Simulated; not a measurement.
# Charge states of V_Mg–H in MgS

A Mg vacancy with one hydrogen atom (V_Mg–H) in MgS (F4̄3m), in a supercell of 54 atoms, by r²SCAN, at geometries from PBEsol. Formation energies are given with chemical potentials of the pure elements. For Mg that is the Mg-rich limit. Other conditions shift all charge states alike, by an amount that depends on the compounds of H too. The solid line is the lowest formation energy, dotted lines continue each charge state, and the slope is the charge.

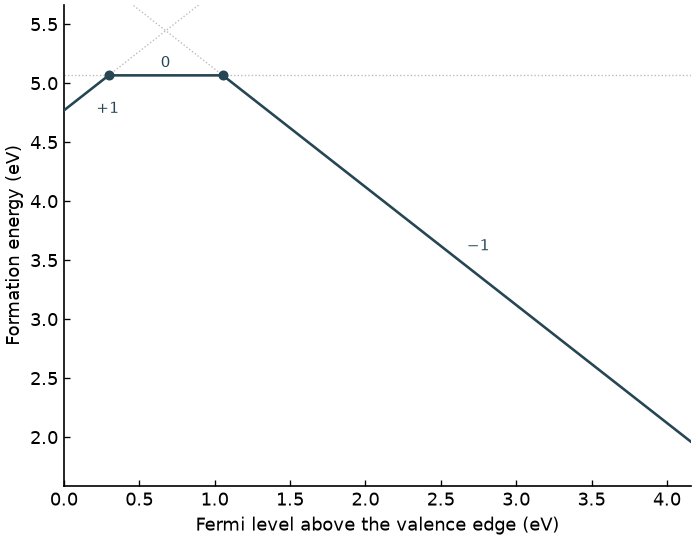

**Which charge state is the lowest with the Fermi level 0.8 eV above the valence edge, and what does the defect cost there?** 0, at 5.07 eV.

**Where is the level ε(+1/0)?** 0.30 eV above the valence edge, which is 3.86 eV below the conduction edge.

**Does it act as a donor or an acceptor when the Fermi level is in the middle of the gap?** As an acceptor: it is negatively charged.

Charge states from +1 to −1 were run. The corrections for finite cell size reach 0.45 eV. The gap is 4.16 eV in r²SCAN, as a rule still less than the measured one. H is taken from the pure element. If one of its compounds is more stable under these conditions, the defect costs more, by the same amount in every charge state. Whether MgS takes this structure at room conditions isn't tested here.

Unless a measurement is named, the values are calculated.

Measured cost of this study's runs, whether or not they are used above, all on 4 threads of Arm Neoverse V2, shared host:

| run | level | formula | atoms | charge | k-mesh | cutoff | wall time |
| --- | --- | --- | --- | --- | --- | --- | --- |
| SCF | r2SCAN | Mg26HS27 | 54 | -1 | 1×1×1 | 500 eV | 37 s |
| SCF and fields at the nuclei | r2SCAN, spin-polarised | Mg26HS27 | 54 | -1 | 1×1×1 | 500 eV | 2.3 min |
| SCF and fields at the nuclei | r2SCAN, spin-polarised | Mg26HS27 | 54 | 0 | 1×1×1 | 500 eV | 2.1 min |
| SCF | r2SCAN | Mg26HS27 | 54 | +1 | 1×1×1 | 500 eV | 48 s |
| SCF and fields at the nuclei | r2SCAN, spin-polarised | Mg26HS27 | 54 | +1 | 1×1×1 | 500 eV | 1.9 min |
| SCF and bands | r2SCAN | MgS | 2 | 0 | 3×3×3 | 500 eV | 3 s |
| place-levels (post-processing) | r2SCAN | Mg26HS27 | 54 | 0 | – | – | 0.27 s |

Each time is that of one step. Some steps read the files of earlier runs, which need not all be listed here.
